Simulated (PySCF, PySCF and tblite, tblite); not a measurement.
# C3H6SSe: a path driven as ring inversion, and NMR exchange, part 2 of 2

PySCF and tblite. Atoms count from 0.

## 11. Single-point energy, saddle of leg 1: PBE0/pcSseg-1 in chloroform

Job settings and geometry (Å):

```
{"job": {"kind": "sp", "xc": "PBE0", "basis": "pcSseg-1", "solvent": "chloroform", "pop": false}, "charge": 0, "multiplicity": 1}
C     -1.116000    -0.522939    -0.130522
C     -0.789425     0.890232     0.285093
Se     0.911425     0.815766     1.274416
C      1.650709    -0.327679    -0.136025
S      0.324637    -1.261717    -0.982667
H     -1.349217    -1.148312     0.732613
H     -1.943050    -0.557117    -0.839027
H     -1.552005     1.304927     0.944647
H     -0.650875     1.543828    -0.578569
H      2.156963     0.292094    -0.877605
H      2.356837    -1.029083     0.307644
```

Log:

```text
coarse grid: 44024 points
cycle   1  E = -2916.8000013941  dE = -5.314e-01  |g| = 6.714e-01  |ddm| = 3.253e+00
cycle   2  E = -2916.8073505334  dE = -7.349e-03  |g| = 3.983e-01  |ddm| = 4.228e-01
cycle   3  E = -2916.8171603409  dE = -9.810e-03  |g| = 1.086e-01  |ddm| = 2.960e-01
cycle   4  E = -2916.8188464935  dE = -1.686e-03  |g| = 2.919e-02  |ddm| = 1.238e-01
cycle   5  E = -2916.8190804999  dE = -2.340e-04  |g| = 5.121e-03  |ddm| = 2.952e-02
cycle   6  E = -2916.8190864687  dE = -5.969e-06  |g| = 8.034e-04  |ddm| = 7.066e-03
final grid: 90680 points
cycle   7  E = -2916.8190907789  dE =  3.565e-09  |g| = 9.932e-04  |ddm| = 2.516e-03
cycle   8  E = -2916.8190906858  dE =  9.312e-08  |g| = 1.289e-03  |ddm| = 2.494e-03
cycle   9  E = -2916.8190909909  dE = -3.051e-07  |g| = 9.752e-05  |ddm| = 1.232e-03
cycle  10  E = -2916.8190909935  dE = -2.549e-09  |g| = 2.824e-05  |ddm| = 1.297e-04
cycle  11  E = -2916.8190909937  dE = -2.065e-10  |g| = 2.362e-06  |ddm| = 2.505e-05
converged SCF energy = -2916.8190909937
```

It took 4.6 s on 1 thread of Intel Xeon 6975P-C, shared host; peak memory 0.63 GiB.

This run: HOMO -6.36 eV, LUMO -0.36 eV; dipole 1.56 D.

**Single-point energy, minimum 1: PBE0/pcSseg-1 in chloroform**

Job settings and geometry (Å):

```
{"job": {"kind": "sp", "xc": "PBE0", "basis": "pcSseg-1", "solvent": "chloroform", "pop": false}, "charge": 0, "multiplicity": 1}
C     -1.116193    -0.530568    -0.162340
C     -0.757558     0.868309     0.279133
Se     0.894561     0.750799     1.344235
C      1.644682    -0.305097    -0.120400
S      0.363276    -1.409899    -0.801935
H     -1.497953    -1.122981     0.670219
H     -1.851830    -0.520054    -0.966135
H     -1.542591     1.305484     0.896141
H     -0.552621     1.520658    -0.572717
H      1.988917     0.370194    -0.905917
H      2.471407    -0.913358     0.242222
```

Log:

```text
coarse grid: 44024 points
cycle   1  E = -2916.7993835364  dE = -5.268e-01  |g| = 6.714e-01  |ddm| = 3.249e+00
cycle   2  E = -2916.8068297737  dE = -7.446e-03  |g| = 3.985e-01  |ddm| = 4.288e-01
cycle   3  E = -2916.8167052530  dE = -9.875e-03  |g| = 1.084e-01  |ddm| = 2.983e-01
cycle   4  E = -2916.8183813679  dE = -1.676e-03  |g| = 2.905e-02  |ddm| = 1.246e-01
cycle   5  E = -2916.8186133181  dE = -2.320e-04  |g| = 5.175e-03  |ddm| = 2.969e-02
cycle   6  E = -2916.8186194551  dE = -6.137e-06  |g| = 7.950e-04  |ddm| = 7.138e-03
final grid: 90680 points
cycle   7  E = -2916.8186553782  dE = -2.628e-08  |g| = 9.501e-04  |ddm| = 2.687e-03
cycle   8  E = -2916.8186553274  dE =  5.084e-08  |g| = 1.189e-03  |ddm| = 2.494e-03
cycle   9  E = -2916.8186555716  dE = -2.442e-07  |g| = 7.979e-05  |ddm| = 1.199e-03
cycle  10  E = -2916.8186555733  dE = -1.700e-09  |g| = 2.670e-05  |ddm| = 1.152e-04
cycle  11  E = -2916.8186555735  dE = -1.819e-10  |g| = 2.178e-06  |ddm| = 2.294e-05
converged SCF energy = -2916.8186555735
```

Wall time 4.6 s (1 thread of Intel Xeon 6975P-C, shared host); peak memory 0.63 GiB.

In short: HOMO -6.44 eV, LUMO -0.34 eV; dipole 1.83 D.

## 12. The path in numbers

Job settings and geometry (Å):

```
{"job": {"smiles": "C1C[Se]CS1", "charge": 0, "mult": 1, "motion": "ring", "what": "5-membered ring", "atoms": [0, 1, 2, 3, 4], "ring": [0, 1, 2, 3, 4], "study": "path", "level": {"kind": "nmr", "xc": "PBE0", "basis": "pcSseg-1", "solvent": "chloroform"}, "fields": [60, 80, 800], "first": 4, "seed": 397, "refine": {"xc": "B3LYP", "basis": "def2-SVP"}, "kind": "path"}, "charge": 0, "multiplicity": 1}
C     -0.997742    -0.502341    -0.180496
C     -0.865991     0.926641     0.299378
Se     1.017243     1.248925     0.829762
C      1.624575    -0.374830    -0.142134
S      0.363799    -0.845304    -1.336763
H     -0.927954    -1.213962     0.643574
H     -1.930349    -0.657529    -0.720723
H     -1.501522     1.124418     1.163142
H     -1.101552     1.632946    -0.498625
H      2.553445    -0.158608    -0.665075
H      1.771471    -1.177685     0.581997
```

Log:

```text
stationary points (kcal/mol above the start)
  n  kind          group   xTB      DFT    lowest mode
  0  minimum      C1       0.00     0.00     100.7
  1  saddle       C1       1.36     0.91     -59.4
  2  intermediate C1       1.31     1.17      63.9
  3  saddle       C1       2.42     3.16    -115.6
  4  minimum      C1      -0.00     0.00     100.9

GFN2-xTB energies: T/K, barrier G, reaction G (kcal/mol), k forward, k back (1/s)
 150.00     2.41    -0.00   1.89e+09   1.87e+09
 200.00     2.49    -0.00   1.51e+10    1.5e+10
 250.00     2.58    -0.00   5.19e+10   5.18e+10
 298.15     2.68    -0.00   1.15e+11   1.15e+11
 350.00     2.81    -0.00    2.1e+11    2.1e+11
 400.00     2.94    -0.00   3.23e+11   3.23e+11
 500.00     3.23    -0.00   5.89e+11   5.89e+11

PBE0/pcSseg-1 + D3(BJ), IEF-PCM chloroform energies: T/K, barrier G, reaction G (kcal/mol), k forward, k back (1/s)
 150.00     3.16    -0.00   1.57e+08   1.56e+08
 200.00     3.23    -0.00   2.43e+09   2.43e+09
 250.00     3.33    -0.00   1.27e+10   1.27e+10
 298.15     3.43    -0.00   3.71e+10    3.7e+10
 350.00     3.56    -0.00   8.44e+10   8.43e+10
 400.00     3.69    -0.00   1.52e+11   1.52e+11
 500.00     3.98    -0.00   3.42e+11   3.42e+11
```

Barriers by level (kcal/mol; entropies in cal/(mol K)). Zero-point and thermal terms come from xTB in every row. ΔG‡ leaves symmetry out; the rate counts equivalent paths (a factor of 2) and all 2 saddles; effective ΔG‡, where given, is the barrier that would give that rate by Eyring's equation alone:

```
                                     level   ΔE‡  with zero-point   ΔH‡   ΔS‡  ΔG‡ (298 K)  ΔE of reaction  k at 298 K (1/s)  effective ΔG‡
                                  GFN2-xTB  2.42             2.30  1.88  -2.7         2.68            0.00           1.2e+11           2.36
PBE0/pcSseg-1 + D3(BJ), IEF-PCM chloroform  3.16             3.04  2.63  -2.7         3.43            0.00           3.7e+10           3.03
```

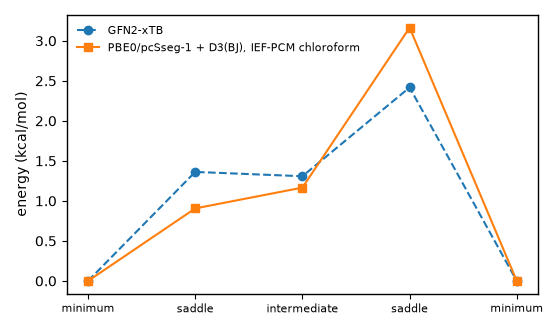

The xTB stationary points, at both levels.

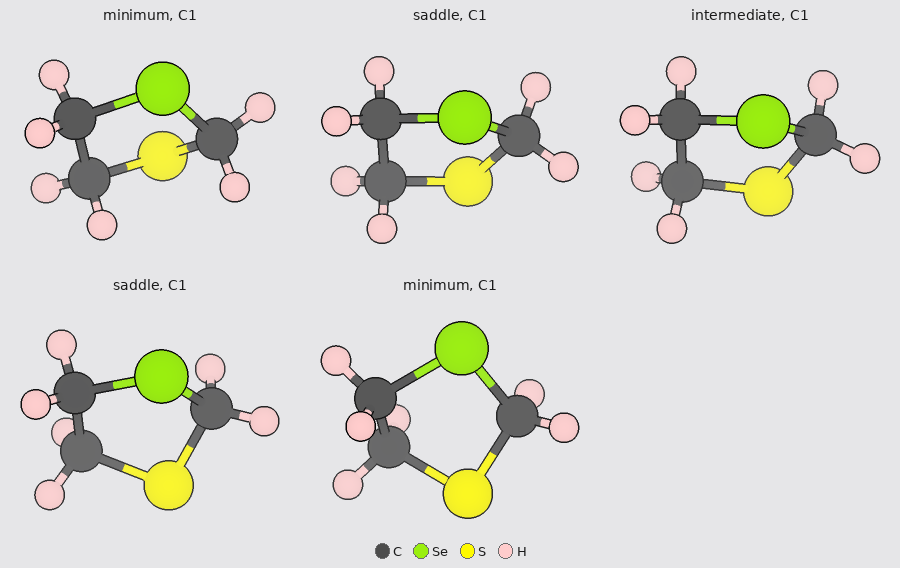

The stationary points in order.

Sites that the driver pairs across this motion, and where their lines would merge (no couplings; faster rotations, inversion at nitrogen or exchange between molecules can average them sooner):

```
nucleus  sites: shielding (ppm)  proton frequency (MHz)  spread (Hz)  coalescence (K)  lines at 298 K
     ¹H    H5: 28.88; H6: 28.27                      60           36               64               1
     ¹H    H5: 28.88; H6: 28.27                      80           48               64               1
     ¹H    H5: 28.88; H6: 28.27                     800          483               71               1
     ¹H   H9: 27.72; H10: 27.51                      60           13               61               1
     ¹H   H9: 27.72; H10: 27.51                      80           17               62               1
     ¹H   H9: 27.72; H10: 27.51                     800          169               68               1
     ¹H    H7: 28.27; H8: 28.43                      60           10               60               1
     ¹H    H7: 28.27; H8: 28.43                      80           13               61               1
     ¹H    H7: 28.27; H8: 28.43                     800          127               67               1
```

## 13. Shieldings, start: PBE0/pcSseg-1 in chloroform

Job settings and geometry (Å):

```
{"job": {"kind": "nmr", "xc": "PBE0", "basis": "pcSseg-1", "solvent": "chloroform", "scf": {"conv": 0.01, "max_cycle": 60}, "pop": false}, "charge": 0, "multiplicity": 1}
C     -0.997742    -0.502341    -0.180496
C     -0.865991     0.926641     0.299378
Se     1.017243     1.248925     0.829762
C      1.624575    -0.374830    -0.142134
S      0.363799    -0.845304    -1.336763
H     -0.927954    -1.213962     0.643574
H     -1.930349    -0.657529    -0.720723
H     -1.501522     1.124418     1.163142
H     -1.101552     1.632946    -0.498625
H      2.553445    -0.158608    -0.665075
H      1.771471    -1.177685     0.581997
```

Log:

```text
final grid: 90680 points
cycle   1  E = -2916.8022331685  dE = -5.267e-01  |g| = 6.650e-01  |ddm| = 3.243e+00
cycle   2  E = -2916.8100671075  dE = -7.834e-03  |g| = 3.820e-01  |ddm| = 3.949e-01
cycle   3  E = -2916.8185372044  dE = -8.470e-03  |g| = 1.083e-01  |ddm| = 2.685e-01
cycle   4  E = -2916.8202543999  dE = -1.717e-03  |g| = 2.970e-02  |ddm| = 1.230e-01
converged SCF energy = -2916.8202543999

GIAO shielding tensors (ppm)
atom      isotropic    diamagn.    paramagn.     s11        s22        s33       span
  0 C      142.468     248.595    -106.127    105.304    159.451    162.650     57.346
  1 C      146.624     245.541     -98.917     99.769    162.652    177.450     77.681
  2 Se    1429.307    2997.787   -1568.480    938.236   1301.325   2048.361   1110.126
  3 C      142.712     248.967    -106.254     92.035    161.041    175.061     83.026
  4 S      441.559    1055.018    -613.459    260.107    419.354    645.216    385.109
  5 H       28.914      29.560      -0.647     22.740     26.503     37.498     14.758
  6 H       28.434      28.652      -0.218     22.270     25.659     37.374     15.104
  7 H       28.412      28.454      -0.041     21.694     26.003     37.540     15.846
  8 H       28.545      28.713      -0.168     21.809     26.377     37.450     15.641
  9 H       27.598      28.519      -0.920     20.754     25.602     36.439     15.684
 10 H       27.342      28.915      -1.572     18.903     26.171     36.953     18.050
```

Run time: 7.2 s. Hardware: 1 thread of Intel Xeon 6975P-C, shared host; peak memory 0.88 GiB.

This run: HOMO -6.33 eV, LUMO -0.29 eV; dipole 1.92 D.

The input is unsound on purpose (SCF threshold far too loose), so these values are not to be used.

## 14. Single-point energy, saddle of leg 2: PBE0/pcSseg-1 in chloroform

Job settings and geometry (Å):

```
{"job": {"kind": "sp", "xc": "PBE0", "basis": "pcSseg-1", "solvent": "chloroform", "scf": {"conv": 0.01, "max_cycle": 60}, "pop": false}, "charge": 0, "multiplicity": 1}
C     -1.062520    -0.499678    -0.217349
C     -0.769221     0.864620     0.404314
Se     1.041816     0.958015     1.190937
C      1.629682    -0.354302    -0.144393
S      0.369098    -1.640445    -0.185306
H     -1.851807    -1.025135     0.317936
H     -1.360083    -0.383041    -1.259717
H     -1.469599     1.100726     1.205805
H     -0.824302     1.649605    -0.352699
H      1.722214     0.127856    -1.118620
H      2.574722    -0.798224     0.159093
```

Log:

```text
final grid: 90680 points
cycle   1  E = -2916.7968395530  dE = -5.287e-01  |g| = 6.678e-01  |ddm| = 3.258e+00
cycle   2  E = -2916.8046299637  dE = -7.790e-03  |g| = 3.888e-01  |ddm| = 4.191e-01
cycle   3  E = -2916.8136469819  dE = -9.017e-03  |g| = 1.076e-01  |ddm| = 2.863e-01
cycle   4  E = -2916.8152930092  dE = -1.646e-03  |g| = 2.892e-02  |ddm| = 1.244e-01
converged SCF energy = -2916.8152930092
```

Run time: 2.7 s. Hardware: 1 thread of Intel Xeon 6975P-C, shared host; peak memory 0.64 GiB.

In short: HOMO -6.19 eV, LUMO -0.34 eV; dipole 2.31 D.

The input is unsound on purpose (SCF threshold far too loose), so these values are not to be used.

Single-point energy, saddle of leg 1: PBE0/pcSseg-1 in chloroform:

Job settings and geometry (Å):

```
{"job": {"kind": "sp", "xc": "PBE0", "basis": "pcSseg-1", "solvent": "chloroform", "scf": {"conv": 0.01, "max_cycle": 60}, "pop": false}, "charge": 0, "multiplicity": 1}
C     -1.116000    -0.522939    -0.130522
C     -0.789425     0.890232     0.285093
Se     0.911425     0.815766     1.274416
C      1.650709    -0.327679    -0.136025
S      0.324637    -1.261717    -0.982667
H     -1.349217    -1.148312     0.732613
H     -1.943050    -0.557117    -0.839027
H     -1.552005     1.304927     0.944647
H     -0.650875     1.543828    -0.578569
H      2.156963     0.292094    -0.877605
H      2.356837    -1.029083     0.307644
```

Log:

```text
final grid: 90680 points
cycle   1  E = -2916.8000086863  dE = -5.314e-01  |g| = 6.714e-01  |ddm| = 3.253e+00
cycle   2  E = -2916.8073594818  dE = -7.351e-03  |g| = 3.983e-01  |ddm| = 4.228e-01
cycle   3  E = -2916.8171659055  dE = -9.806e-03  |g| = 1.086e-01  |ddm| = 2.959e-01
cycle   4  E = -2916.8188508694  dE = -1.685e-03  |g| = 2.918e-02  |ddm| = 1.238e-01
converged SCF energy = -2916.8188508694
```

It took 2.7 s on 1 thread of Intel Xeon 6975P-C, shared host; peak memory 0.65 GiB.

Key values: HOMO -6.39 eV, LUMO -0.38 eV; dipole 1.70 D.

The input is unsound on purpose (SCF threshold far too loose), so these values are not to be used.

Single-point energy, minimum 1: PBE0/pcSseg-1 in chloroform:

Job settings and geometry (Å):

```
{"job": {"kind": "sp", "xc": "PBE0", "basis": "pcSseg-1", "solvent": "chloroform", "scf": {"conv": 0.01, "max_cycle": 60}, "pop": false}, "charge": 0, "multiplicity": 1}
C     -1.116193    -0.530568    -0.162340
C     -0.757558     0.868309     0.279133
Se     0.894561     0.750799     1.344235
C      1.644682    -0.305097    -0.120400
S      0.363276    -1.409899    -0.801935
H     -1.497953    -1.122981     0.670219
H     -1.851830    -0.520054    -0.966135
H     -1.542591     1.305484     0.896141
H     -0.552621     1.520658    -0.572717
H      1.988917     0.370194    -0.905917
H      2.471407    -0.913358     0.242222
```

Log:

```text
final grid: 90680 points
cycle   1  E = -2916.7994227435  dE = -5.268e-01  |g| = 6.714e-01  |ddm| = 3.249e+00
cycle   2  E = -2916.8068711420  dE = -7.448e-03  |g| = 3.984e-01  |ddm| = 4.287e-01
cycle   3  E = -2916.8167426576  dE = -9.872e-03  |g| = 1.084e-01  |ddm| = 2.983e-01
cycle   4  E = -2916.8184173914  dE = -1.675e-03  |g| = 2.904e-02  |ddm| = 1.246e-01
converged SCF energy = -2916.8184173914
```

Run time: 2.7 s. Hardware: 1 thread of Intel Xeon 6975P-C, shared host; peak memory 0.64 GiB.

This run: HOMO -6.48 eV, LUMO -0.36 eV; dipole 1.96 D.

The input is unsound on purpose (SCF threshold far too loose), so these values are not to be used.

## 15. Second level: PBE0/pcSseg-1 + D3(BJ), IEF-PCM chloroform

Job settings and geometry (Å):

```
{"job": {"smiles": "C1C[Se]CS1", "charge": 0, "mult": 1, "motion": "ring", "what": "5-membered ring", "atoms": [0, 1, 2, 3, 4], "ring": [0, 1, 2, 3, 4], "study": "path", "level": {"kind": "nmr", "xc": "PBE0", "basis": "pcSseg-1", "solvent": "chloroform", "bad": "SCF threshold far too loose", "scf": {"conv": 0.01, "max_cycle": 60}}, "fields": [60, 80, 800], "first": 4, "seed": 397, "refine": {"xc": "B3LYP", "basis": "def2-SVP"}, "kind": "pathvar"}, "charge": 0, "multiplicity": 1}
C     -0.997742    -0.502341    -0.180496
C     -0.865991     0.926641     0.299378
Se     1.017243     1.248925     0.829762
C      1.624575    -0.374830    -0.142134
S      0.363799    -0.845304    -1.336763
H     -0.927954    -1.213962     0.643574
H     -1.930349    -0.657529    -0.720723
H     -1.501522     1.124418     1.163142
H     -1.101552     1.632946    -0.498625
H      2.553445    -0.158608    -0.665075
H      1.771471    -1.177685     0.581997
```

Log:

```text
stationary points (kcal/mol above the start)
  n  kind          group   xTB      DFT    lowest mode
  0  minimum      C1       0.00     0.00     100.7
  1  saddle       C1       1.36     0.90     -59.4
  2  intermediate C1       1.31     1.16      63.9
  3  saddle       C1       2.42     3.16    -115.6
  4  minimum      C1      -0.00     0.00     100.9

GFN2-xTB energies: T/K, barrier G, reaction G (kcal/mol), k forward, k back (1/s)
 150.00     2.41    -0.00   1.89e+09   1.87e+09
 200.00     2.49    -0.00   1.51e+10    1.5e+10
 250.00     2.58    -0.00   5.19e+10   5.18e+10
 298.15     2.68    -0.00   1.15e+11   1.15e+11
 350.00     2.81    -0.00    2.1e+11    2.1e+11
 400.00     2.94    -0.00   3.23e+11   3.23e+11
 500.00     3.23    -0.00   5.89e+11   5.89e+11

PBE0/pcSseg-1 + D3(BJ), IEF-PCM chloroform energies: T/K, barrier G, reaction G (kcal/mol), k forward, k back (1/s)
 150.00     3.15    -0.00   1.62e+08   1.61e+08
 200.00     3.23    -0.00   2.48e+09   2.47e+09
 250.00     3.32    -0.00   1.29e+10   1.29e+10
 298.15     3.42    -0.00   3.76e+10   3.75e+10
 350.00     3.55    -0.00   8.53e+10   8.52e+10
 400.00     3.68    -0.00   1.53e+11   1.53e+11
 500.00     3.97    -0.00   3.45e+11   3.44e+11
```

This level is unsound on purpose: SCF threshold far too loose. Its values are not to be used.

Barriers by level (kcal/mol; entropies in cal/(mol K)). Zero-point and thermal terms come from xTB in every row. ΔG‡ leaves symmetry out; the rate counts equivalent paths (a factor of 2) and all 2 saddles; effective ΔG‡, where given, is the barrier that would give that rate by Eyring's equation alone:

| level | ΔE‡ | with zero-point | ΔH‡ | ΔS‡ | ΔG‡ (298 K) | ΔE of reaction | k at 298 K (1/s) | effective ΔG‡ |
| --- | --- | --- | --- | --- | --- | --- | --- | --- |
| GFN2-xTB | 2.42 | 2.30 | 1.88 | -2.7 | 2.68 | 0.00 | 1.2e+11 | 2.36 |
| PBE0/pcSseg-1 + D3(BJ), IEF-PCM chloroform | 3.16 | 3.04 | 2.62 | -2.7 | 3.42 | 0.00 | 3.8e+10 | 3.03 |

## 16. What came out

What follows sums up all 2 parts.

| quantity | value |
| --- | --- |
| barrier (PBE0/pcSseg-1 + D3(BJ), IEF-PCM chloroform) | ΔE‡ 3.2, ΔG‡(298 K) 3.4 kcal/mol |
| barrier (GFN2-xTB) | ΔE‡ 2.4 kcal/mol |
| rate at 298 K | 3.7e+10 s⁻¹ |
| end of the path | the start, renumbered or mirrored |
| coalescence of ¹H H5 | 71 K at 800 MHz |
| stages that failed or stayed incomplete | 1 |

The barrier is 3.2 kcal/mol at the DFT level (xTB: 2.4); with thermal terms and the count of paths the DFT value gives a rate of 3.7e+10 s⁻¹ at 298 K. An error of 1.4 kcal/mol changes that rate tenfold. The ¹H lines of H5 and its partners, 483 Hz apart at 800 MHz, merge at 71 K, so by this path alone the exchange at 298 K is fast for them; other paths were not followed. The DFT refinement failed, so xTB geometries stand.
